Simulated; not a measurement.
**Run report: CH4BF, molecular dynamics (part 1 of 3)**

System: CH4BF.
Method: RKS PBE0-D4/def2-SVP.

It belongs to a series of runs on one base structure; here: dynamics from the last frame of an earlier run. Figures and captions count atoms from 1; the log counts them from 0 in places.

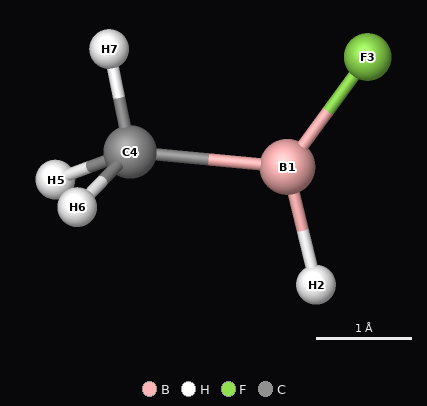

**Figure 1.** The structure as given in the input (ball-and-stick view, seen at a tilt; atoms are numbered from 1 in the order of the input).

**Input**
```yaml
crystal:
  periodic: [false, false, false]
  atoms:
    - { symbol: B, position_ang: [-0.031124, -0.068998, 0.067865] }
    - { symbol: H, position_ang: [-0.300458, -0.017136, 1.342917] }
    - { symbol: F, position_ang: [1.252015, 0.047607, -0.675941] }
    - { symbol: C, position_ang: [-1.450994, -0.009326, -0.805134] }
    - { symbol: H, position_ang: [-2.352467, -0.674086, -0.713988] }
    - { symbol: H, position_ang: [-2.123293, 0.910154, -0.721168] }
    - { symbol: H, position_ang: [-1.185354, -0.131814, -1.882233] }
basis:
  gaussian: { orbitals: def2-SVP }
hamiltonian:
  xc: pbe0
  dispersion: d4
md:
  timestep: 0.5
  n_steps: 100
  ensemble: nvt_langevin
  temperature: 1500.0
  initial_velocities: maxwell_boltzmann
  seed: 374863
  friction: 0.01
```

Launch command:
```bash
dft run input.yaml --threads 1 --pin off --max-ram 2048MiB --backend cpu --events-out ev --progress --plain --runs-dir out
```

**Output**
```
Engine: dft, aarch64-unknown-linux-gnu
Functional definition: PBE0
  parameter a = 0.25
  parameter kappa = 0.804
  parameter beta = 0.06672455060314922
  exchange = (1 - a)*pbe_x(kappa = kappa, mu = beta*pi^2/3) + a*exact_x
  correlation = pbe_c(beta = beta)
689 factors; integrals over basis functions are off by at most 3.6e-4 eV
mean field evaluation 1: about -4483.2703 eV, gradient 4.2e1 eV
mean field evaluation 2: about -4481.6712 eV, gradient 5.0e1 eV
mean field evaluation 4: about -4487.1729 eV, gradient 1.8e0 eV
mean field evaluation 8: about -4487.1783 eV, gradient 4.9e-2 eV
mean field -4487.17826033 eV, -164.9007595485 hartree, gradient 1.7e-5 eV, S^2 0.000000; 0 other end points of the search recorded, 0 dependent functions left out
the calculation of the forces begins
reference -4487.17828164 eV, -164.9007603314 hartree; 12, 12 occupied and 50, 50 virtual orbitals, 689 factors
md step     0: t =     0.00 fs  T =  1285.7 K  F+E_penalty+E_count = -4487.23468710 eV  E_kin = 1.163340 eV  (23 SCF iters)
these checks for a lower state are left out or cut short: starts, cluster_reference, orbital_swaps, neighbouring_geometries, increment
689 factors; integrals over basis functions are off by at most 4.0e-4 eV
mean field evaluation 16: about -4487.1894 eV, gradient 8.4e-3 eV
mean field -4487.18856230 eV, -164.9011381390 hartree, gradient 2.4e-5 eV, S^2 0.000000; 0 other end points of the search recorded, 0 dependent functions left out
the calculation of the forces begins
reference -4487.18858345 eV, -164.9011389163 hartree; 12, 12 occupied and 50, 50 virtual orbitals, 689 factors
md step     1: t =     0.50 fs  T =  1302.0 K  F+E_penalty+E_count = -4487.24455952 eV  E_kin = 1.178085 eV  (24 SCF iters, 3 dispersion substeps)
[... from here on the SCF iterations and repeated set-up lines of each step are left out, up to the last step ...]
md step     2: t =     1.00 fs  T =  1250.8 K  F+E_penalty+E_count = -4487.22257134 eV  E_kin = 1.131775 eV  (23 SCF iters, 3 dispersion substeps)
md step     3: t =     1.50 fs  T =  1182.2 K  F+E_penalty+E_count = -4487.17681478 eV  E_kin = 1.069678 eV  (24 SCF iters, 3 dispersion substeps)
md step     4: t =     2.00 fs  T =  1186.1 K  F+E_penalty+E_count = -4487.11439528 eV  E_kin = 1.073189 eV  (24 SCF iters, 3 dispersion substeps)
md step     5: t =     2.50 fs  T =  1014.0 K  F+E_penalty+E_count = -4487.05633320 eV  E_kin = 0.917485 eV  (24 SCF iters, 3 dispersion substeps)
md step     6: t =     3.00 fs  T =   918.7 K  F+E_penalty+E_count = -4487.02212244 eV  E_kin = 0.831240 eV  (23 SCF iters, 3 dispersion substeps)
md step     7: t =     3.50 fs  T =  1039.4 K  F+E_penalty+E_count = -4487.03537953 eV  E_kin = 0.940426 eV  (23 SCF iters, 3 dispersion substeps)
md step     8: t =     4.00 fs  T =  1139.2 K  F+E_penalty+E_count = -4487.12125541 eV  E_kin = 1.030757 eV  (24 SCF iters, 3 dispersion substeps)
md step     9: t =     4.50 fs  T =  1347.4 K  F+E_penalty+E_count = -4487.27479903 eV  E_kin = 1.219119 eV  (24 SCF iters, 3 dispersion substeps)
md step    10: t =     5.00 fs  T =  1542.2 K  F+E_penalty+E_count = -4487.46653055 eV  E_kin = 1.395433 eV  (24 SCF iters, 3 dispersion substeps)
md step    11: t =     5.50 fs  T =  1774.1 K  F+E_penalty+E_count = -4487.65544293 eV  E_kin = 1.605216 eV  (24 SCF iters, 3 dispersion substeps)
md step    12: t =     6.00 fs  T =  1867.5 K  F+E_penalty+E_count = -4487.79754159 eV  E_kin = 1.689726 eV  (24 SCF iters, 3 dispersion substeps)
md step    13: t =     6.50 fs  T =  2046.0 K  F+E_penalty+E_count = -4487.86968753 eV  E_kin = 1.851235 eV  (24 SCF iters, 3 dispersion substeps)
md step    14: t =     7.00 fs  T =  1951.1 K  F+E_penalty+E_count = -4487.85335250 eV  E_kin = 1.765433 eV  (24 SCF iters, 3 dispersion substeps)
md step    15: t =     7.50 fs  T =  1806.5 K  F+E_penalty+E_count = -4487.74839923 eV  E_kin = 1.634565 eV  (24 SCF iters, 3 dispersion substeps)
md step    16: t =     8.00 fs  T =  1533.8 K  F+E_penalty+E_count = -4487.59315617 eV  E_kin = 1.387837 eV  (24 SCF iters, 3 dispersion substeps)
md step    17: t =     8.50 fs  T =  1346.2 K  F+E_penalty+E_count = -4487.45472315 eV  E_kin = 1.218045 eV  (24 SCF iters, 3 dispersion substeps)
md step    18: t =     9.00 fs  T =  1305.7 K  F+E_penalty+E_count = -4487.40621236 eV  E_kin = 1.181381 eV  (23 SCF iters, 3 dispersion substeps)
md step    19: t =     9.50 fs  T =  1356.8 K  F+E_penalty+E_count = -4487.46669731 eV  E_kin = 1.227658 eV  (24 SCF iters, 3 dispersion substeps)
md step    20: t =    10.00 fs  T =  1558.4 K  F+E_penalty+E_count = -4487.58562322 eV  E_kin = 1.410083 eV  (24 SCF iters, 3 dispersion substeps)
md step    21: t =    10.50 fs  T =  1638.6 K  F+E_penalty+E_count = -4487.69875124 eV  E_kin = 1.482605 eV  (24 SCF iters, 3 dispersion substeps)
md step    22: t =    11.00 fs  T =  1725.3 K  F+E_penalty+E_count = -4487.75445815 eV  E_kin = 1.561057 eV  (24 SCF iters, 3 dispersion substeps)
md step    23: t =    11.50 fs  T =  1746.9 K  F+E_penalty+E_count = -4487.74061721 eV  E_kin = 1.580614 eV  (24 SCF iters, 3 dispersion substeps)
md step    24: t =    12.00 fs  T =  1610.3 K  F+E_penalty+E_count = -4487.67267234 eV  E_kin = 1.457066 eV  (23 SCF iters, 3 dispersion substeps)
md step    25: t =    12.50 fs  T =  1542.9 K  F+E_penalty+E_count = -4487.57017241 eV  E_kin = 1.396050 eV  (23 SCF iters, 3 dispersion substeps)
md step    26: t =    13.00 fs  T =  1486.0 K  F+E_penalty+E_count = -4487.44699279 eV  E_kin = 1.344593 eV  (23 SCF iters, 3 dispersion substeps)
md step    27: t =    13.50 fs  T =  1299.2 K  F+E_penalty+E_count = -4487.33092941 eV  E_kin = 1.175557 eV  (23 SCF iters, 3 dispersion substeps)
md step    28: t =    14.00 fs  T =  1128.5 K  F+E_penalty+E_count = -4487.25543254 eV  E_kin = 1.021111 eV  (23 SCF iters, 3 dispersion substeps)
md step    29: t =    14.50 fs  T =  1110.8 K  F+E_penalty+E_count = -4487.24462145 eV  E_kin = 1.005090 eV  (23 SCF iters, 3 dispersion substeps)
md step    30: t =    15.00 fs  T =  1117.1 K  F+E_penalty+E_count = -4487.29768349 eV  E_kin = 1.010759 eV  (23 SCF iters, 3 dispersion substeps)
md step    31: t =    15.50 fs  T =  1192.2 K  F+E_penalty+E_count = -4487.38675111 eV  E_kin = 1.078764 eV  (22 SCF iters, 3 dispersion substeps)
md step    32: t =    16.00 fs  T =  1383.2 K  F+E_penalty+E_count = -4487.47449971 eV  E_kin = 1.251529 eV  (24 SCF iters, 3 dispersion substeps)
md step    33: t =    16.50 fs  T =  1408.8 K  F+E_penalty+E_count = -4487.50902374 eV  E_kin = 1.274710 eV  (24 SCF iters, 3 dispersion substeps)
md step    34: t =    17.00 fs  T =  1397.5 K  F+E_penalty+E_count = -4487.47524254 eV  E_kin = 1.264507 eV  (24 SCF iters, 3 dispersion substeps)
md step    35: t =    17.50 fs  T =  1374.5 K  F+E_penalty+E_count = -4487.38495222 eV  E_kin = 1.243631 eV  (24 SCF iters, 3 dispersion substeps)
md step    36: t =    18.00 fs  T =  1253.1 K  F+E_penalty+E_count = -4487.27447995 eV  E_kin = 1.133844 eV  (23 SCF iters, 3 dispersion substeps)
md step    37: t =    18.50 fs  T =  1125.0 K  F+E_penalty+E_count = -4487.17928256 eV  E_kin = 1.017901 eV  (23 SCF iters, 3 dispersion substeps)
md step    38: t =    19.00 fs  T =  1196.3 K  F+E_penalty+E_count = -4487.13918372 eV  E_kin = 1.082421 eV  (23 SCF iters, 3 dispersion substeps)
md step    39: t =    19.50 fs  T =  1282.2 K  F+E_penalty+E_count = -4487.18648134 eV  E_kin = 1.160167 eV  (23 SCF iters, 3 dispersion substeps)
md step    40: t =    20.00 fs  T =  1453.6 K  F+E_penalty+E_count = -4487.32177953 eV  E_kin = 1.315241 eV  (23 SCF iters, 3 dispersion substeps)
md step    41: t =    20.50 fs  T =  1737.9 K  F+E_penalty+E_count = -4487.49866229 eV  E_kin = 1.572511 eV  (22 SCF iters, 3 dispersion substeps)
md step    42: t =    21.00 fs  T =  1825.7 K  F+E_penalty+E_count = -4487.62930548 eV  E_kin = 1.651903 eV  (23 SCF iters, 3 dispersion substeps)
md step    43: t =    21.50 fs  T =  1837.4 K  F+E_penalty+E_count = -4487.67107814 eV  E_kin = 1.662486 eV  (23 SCF iters, 3 dispersion substeps)
md step    44: t =    22.00 fs  T =  1736.8 K  F+E_penalty+E_count = -4487.63312913 eV  E_kin = 1.571536 eV  (23 SCF iters, 3 dispersion substeps)
md step    45: t =    22.50 fs  T =  1608.9 K  F+E_penalty+E_count = -4487.55340314 eV  E_kin = 1.455756 eV  (23 SCF iters, 3 dispersion substeps)
md step    46: t =    23.00 fs  T =  1660.8 K  F+E_penalty+E_count = -4487.47036864 eV  E_kin = 1.502711 eV  (23 SCF iters, 3 dispersion substeps)
md step    47: t =    23.50 fs  T =  1685.8 K  F+E_penalty+E_count = -4487.39043312 eV  E_kin = 1.525329 eV  (23 SCF iters, 3 dispersion substeps)
md step    48: t =    24.00 fs  T =  1559.0 K  F+E_penalty+E_count = -4487.31539783 eV  E_kin = 1.410576 eV  (23 SCF iters, 3 dispersion substeps)
md step    49: t =    24.50 fs  T =  1475.2 K  F+E_penalty+E_count = -4487.25969337 eV  E_kin = 1.334806 eV  (22 SCF iters, 3 dispersion substeps)
md step    50: t =    25.00 fs  T =  1477.0 K  F+E_penalty+E_count = -4487.24106478 eV  E_kin = 1.336432 eV  (23 SCF iters, 3 dispersion substeps)
md step    51: t =    25.50 fs  T =  1514.7 K  F+E_penalty+E_count = -4487.26424928 eV  E_kin = 1.370515 eV  (23 SCF iters, 3 dispersion substeps)
md step    52: t =    26.00 fs  T =  1640.6 K  F+E_penalty+E_count = -4487.34403840 eV  E_kin = 1.484476 eV  (24 SCF iters, 3 dispersion substeps)
md step    53: t =    26.50 fs  T =  1791.2 K  F+E_penalty+E_count = -4487.48085528 eV  E_kin = 1.620677 eV  (24 SCF iters, 3 dispersion substeps)
md step    54: t =    27.00 fs  T =  2026.0 K  F+E_penalty+E_count = -4487.64035236 eV  E_kin = 1.833207 eV  (24 SCF iters, 3 dispersion substeps)
md step    55: t =    27.50 fs  T =  2165.4 K  F+E_penalty+E_count = -4487.75804214 eV  E_kin = 1.959332 eV  (24 SCF iters, 3 dispersion substeps)
md step    56: t =    28.00 fs  T =  2135.2 K  F+E_penalty+E_count = -4487.76610685 eV  E_kin = 1.931999 eV  (24 SCF iters, 3 dispersion substeps)
md step    57: t =    28.50 fs  T =  1938.6 K  F+E_penalty+E_count = -4487.62832454 eV  E_kin = 1.754107 eV  (24 SCF iters, 3 dispersion substeps)
md step    58: t =    29.00 fs  T =  1631.0 K  F+E_penalty+E_count = -4487.36827904 eV  E_kin = 1.475720 eV  (24 SCF iters, 3 dispersion substeps)
md step    59: t =    29.50 fs  T =  1344.6 K  F+E_penalty+E_count = -4487.09022351 eV  E_kin = 1.216622 eV  (24 SCF iters, 3 dispersion substeps)
md step    60: t =    30.00 fs  T =  1206.9 K  F+E_penalty+E_count = -4486.93673619 eV  E_kin = 1.092061 eV  (25 SCF iters, 3 dispersion substeps)
md step    61: t =    30.50 fs  T =  1208.2 K  F+E_penalty+E_count = -4486.95028875 eV  E_kin = 1.093171 eV  (23 SCF iters, 3 dispersion substeps)
md step    62: t =    31.00 fs  T =  1301.8 K  F+E_penalty+E_count = -4487.05091358 eV  E_kin = 1.177938 eV  (23 SCF iters, 3 dispersion substeps)
md step    63: t =    31.50 fs  T =  1348.8 K  F+E_penalty+E_count = -4487.14792275 eV  E_kin = 1.220453 eV  (24 SCF iters, 3 dispersion substeps)
md step    64: t =    32.00 fs  T =  1411.2 K  F+E_penalty+E_count = -4487.19569438 eV  E_kin = 1.276853 eV  (24 SCF iters, 3 dispersion substeps)
md step    65: t =    32.50 fs  T =  1466.4 K  F+E_penalty+E_count = -4487.19017834 eV  E_kin = 1.326834 eV  (24 SCF iters, 3 dispersion substeps)
md step    66: t =    33.00 fs  T =  1405.7 K  F+E_penalty+E_count = -4487.16238305 eV  E_kin = 1.271941 eV  (24 SCF iters, 3 dispersion substeps)
md step    67: t =    33.50 fs  T =  1397.6 K  F+E_penalty+E_count = -4487.13691852 eV  E_kin = 1.264541 eV  (24 SCF iters, 3 dispersion substeps)
md step    68: t =    34.00 fs  T =  1394.1 K  F+E_penalty+E_count = -4487.11071518 eV  E_kin = 1.261451 eV  (24 SCF iters, 3 dispersion substeps)
md step    69: t =    34.50 fs  T =  1424.7 K  F+E_penalty+E_count = -4487.06393092 eV  E_kin = 1.289082 eV  (24 SCF iters, 3 dispersion substeps)
md step    70: t =    35.00 fs  T =  1415.8 K  F+E_penalty+E_count = -4487.00158765 eV  E_kin = 1.281022 eV  (24 SCF iters, 3 dispersion substeps)
md step    71: t =    35.50 fs  T =  1319.9 K  F+E_penalty+E_count = -4486.93651925 eV  E_kin = 1.194241 eV  (23 SCF iters, 3 dispersion substeps)
md step    72: t =    36.00 fs  T =  1350.9 K  F+E_penalty+E_count = -4486.87905783 eV  E_kin = 1.222352 eV  (23 SCF iters, 3 dispersion substeps)
md step    73: t =    36.50 fs  T =  1371.9 K  F+E_penalty+E_count = -4486.84565712 eV  E_kin = 1.241366 eV  (23 SCF iters, 3 dispersion substeps)
md step    74: t =    37.00 fs  T =  1452.7 K  F+E_penalty+E_count = -4486.86813386 eV  E_kin = 1.314391 eV  (24 SCF iters, 3 dispersion substeps)
md step    75: t =    37.50 fs  T =  1603.3 K  F+E_penalty+E_count = -4486.96451760 eV  E_kin = 1.450654 eV  (24 SCF iters, 3 dispersion substeps)
md step    76: t =    38.00 fs  T =  1800.9 K  F+E_penalty+E_count = -4487.11400951 eV  E_kin = 1.629450 eV  (23 SCF iters, 3 dispersion substeps)
md step    77: t =    38.50 fs  T =  1771.8 K  F+E_penalty+E_count = -4487.25924980 eV  E_kin = 1.603172 eV  (24 SCF iters, 3 dispersion substeps)
md step    78: t =    39.00 fs  T =  1828.9 K  F+E_penalty+E_count = -4487.34603871 eV  E_kin = 1.654860 eV  (24 SCF iters, 3 dispersion substeps)
md step    79: t =    39.50 fs  T =  1717.7 K  F+E_penalty+E_count = -4487.33901418 eV  E_kin = 1.554169 eV  (23 SCF iters, 3 dispersion substeps)
md step    80: t =    40.00 fs  T =  1549.9 K  F+E_penalty+E_count = -4487.24887847 eV  E_kin = 1.402389 eV  (24 SCF iters, 3 dispersion substeps)
md step    81: t =    40.50 fs  T =  1361.6 K  F+E_penalty+E_count = -4487.12563654 eV  E_kin = 1.231986 eV  (24 SCF iters, 3 dispersion substeps)
md step    82: t =    41.00 fs  T =  1363.6 K  F+E_penalty+E_count = -4487.02750874 eV  E_kin = 1.233808 eV  (24 SCF iters, 3 dispersion substeps)
md step    83: t =    41.50 fs  T =  1408.0 K  F+E_penalty+E_count = -4487.02254175 eV  E_kin = 1.273946 eV  (24 SCF iters, 3 dispersion substeps)
md step    84: t =    42.00 fs  T =  1471.4 K  F+E_penalty+E_count = -4487.13264341 eV  E_kin = 1.331365 eV  (24 SCF iters, 3 dispersion substeps)
md step    85: t =    42.50 fs  T =  1660.2 K  F+E_penalty+E_count = -4487.31228165 eV  E_kin = 1.502156 eV  (24 SCF iters, 3 dispersion substeps)
md step    86: t =    43.00 fs  T =  1836.0 K  F+E_penalty+E_count = -4487.48300809 eV  E_kin = 1.661283 eV  (24 SCF iters, 3 dispersion substeps)
md step    87: t =    43.50 fs  T =  2023.5 K  F+E_penalty+E_count = -4487.56792469 eV  E_kin = 1.830859 eV  (24 SCF iters, 3 dispersion substeps)
md step    88: t =    44.00 fs  T =  1924.6 K  F+E_penalty+E_count = -4487.53275808 eV  E_kin = 1.741453 eV  (24 SCF iters, 3 dispersion substeps)
md step    89: t =    44.50 fs  T =  1874.9 K  F+E_penalty+E_count = -4487.38268978 eV  E_kin = 1.696419 eV  (24 SCF iters, 3 dispersion substeps)
md step    90: t =    45.00 fs  T =  1556.9 K  F+E_penalty+E_count = -4487.14414774 eV  E_kin = 1.408722 eV  (24 SCF iters, 3 dispersion substeps)
md step    91: t =    45.50 fs  T =  1306.9 K  F+E_penalty+E_count = -4486.87549975 eV  E_kin = 1.182497 eV  (23 SCF iters, 3 dispersion substeps)
md step    92: t =    46.00 fs  T =  1036.4 K  F+E_penalty+E_count = -4486.65720041 eV  E_kin = 0.937722 eV  (24 SCF iters, 3 dispersion substeps)
md step    93: t =    46.50 fs  T =   922.1 K  F+E_penalty+E_count = -4486.54113798 eV  E_kin = 0.834293 eV  (23 SCF iters, 3 dispersion substeps)
md step    94: t =    47.00 fs  T =   956.8 K  F+E_penalty+E_count = -4486.54081251 eV  E_kin = 0.865768 eV  (23 SCF iters, 3 dispersion substeps)
md step    95: t =    47.50 fs  T =  1126.1 K  F+E_penalty+E_count = -4486.65749322 eV  E_kin = 1.018914 eV  (23 SCF iters, 3 dispersion substeps)
md step    96: t =    48.00 fs  T =  1303.2 K  F+E_penalty+E_count = -4486.85128548 eV  E_kin = 1.179200 eV  (23 SCF iters, 3 dispersion substeps)
md step    97: t =    48.50 fs  T =  1519.9 K  F+E_penalty+E_count = -4487.07498797 eV  E_kin = 1.375224 eV  (24 SCF iters, 3 dispersion substeps)
md step    98: t =    49.00 fs  T =  1697.3 K  F+E_penalty+E_count = -4487.28600403 eV  E_kin = 1.535745 eV  (23 SCF iters, 3 dispersion substeps)
md step    99: t =    49.50 fs  T =  1933.7 K  F+E_penalty+E_count = -4487.45532039 eV  E_kin = 1.749681 eV  (23 SCF iters, 3 dispersion substeps)
these checks for a lower state are left out or cut short: starts, cluster_reference, orbital_swaps, neighbouring_geometries, increment
689 factors; integrals over basis functions are off by at most 3.2e-4 eV
mean field evaluation 576: about -4487.5076 eV, gradient 2.3e-5 eV
mean field -4487.50760642 eV, -164.9128627939 hartree, gradient 4.8e-5 eV, S^2 0.000000; 0 other end points of the search recorded, 0 dependent functions left out
the calculation of the forces begins
reference -4487.50762801 eV, -164.9128635875 hartree; 12, 12 occupied and 50, 50 virtual orbitals, 689 factors
689 factors; integrals over basis functions are off by at most 3.2e-4 eV
mean field -4487.50760642 eV, -164.9128627939 hartree, gradient 4.8e-5 eV, S^2 0.000000; 1 other end points of the search recorded, 0 dependent functions left out
the calculation of the forces begins
reference -4487.50762801 eV, -164.9128635875 hartree; 12, 12 occupied and 50, 50 virtual orbitals, 689 factors
md step   100: t =    50.00 fs  T =  2051.0 K  F+E_penalty+E_count = -4487.56427162 eV  E_kin = 1.855824 eV  (25 SCF iters, 3 dispersion substeps)
```

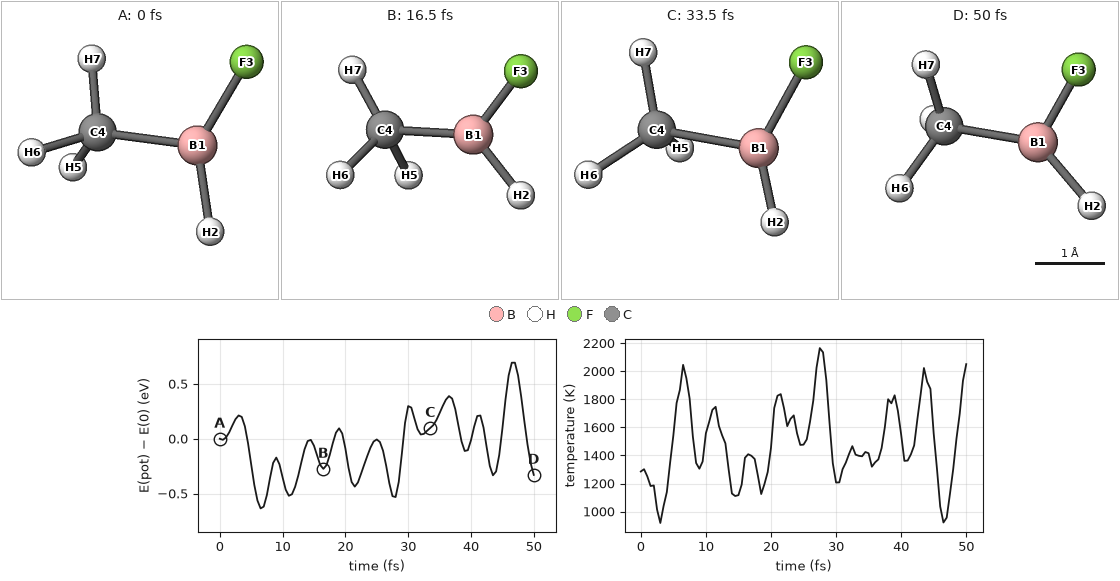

**Figure 2.** Frames of the molecular dynamics (ball-and-stick, seen at a tilt) above the curves, on which the letters mark them. The trajectory kept here has 101 frames over 50 fs. The temperature starts at 1286 K, ranges from 919 to 2165 K and averages 1544 K over the second half. The potential energy ends 0.330 eV below its first value. After an unweighted best fit of the last frame on the first, the root-mean-square displacement is 0.43 Å.

The PBE0-D4/def2-SVP dynamics run behind this (7 atoms in its input) took 2.2 min (wall time) on one thread of Arm Neoverse V1, with a peak memory of 0.1 GiB. The host was shared, so the time is rough. The program was a development build.
